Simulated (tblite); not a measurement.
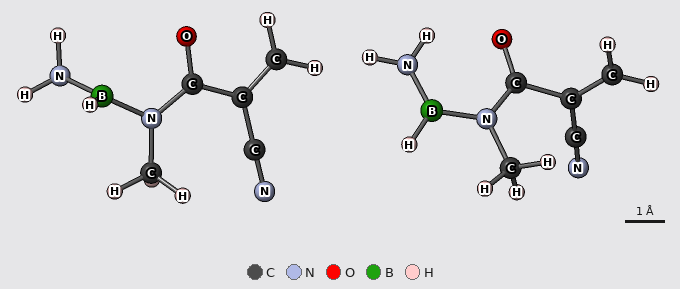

Two geometries of C5H8BN3O, drawn at one scale. One is the start of a relaxation, the other its converged end. The picture is a ball-and-stick view, seen at a tilt.

Level of theory: tblite, GFN2-xTB geometry optimisation, gas phase. 

### Which of the two is the end point?

The right one is the relaxed one. The energy falls by 48.4 kcal/mol in 162 geometry steps. The atom that moves furthest after the best rigid fit is an N atom (1.57 Å). By element the largest moves are N 1.57 Å, H 1.50 Å, O 1.21 Å, C 0.99 Å, B 0.59 Å. Among the contacts that change: B–N 1.534 → 1.374 Å, B–N 1.538 → 1.465 Å, C–C 1.452 → 1.519 Å, C–O 1.278 → 1.217 Å. Among the angles between lasting bonds that change: B–N–H 109.3° → 124.3°, B–N–H 106.5° → 121.1°, C–C–N 126.1° → 116.7°. Groups turn about B–N by about 80°, C–C by about 65°.

The GFN2-xTB geometry optimisation behind this (18 atoms in its input) took 2.1 s on one thread of Arm Neoverse N1, with a peak memory of 0.18 GiB. The host was shared, so the time is rough.
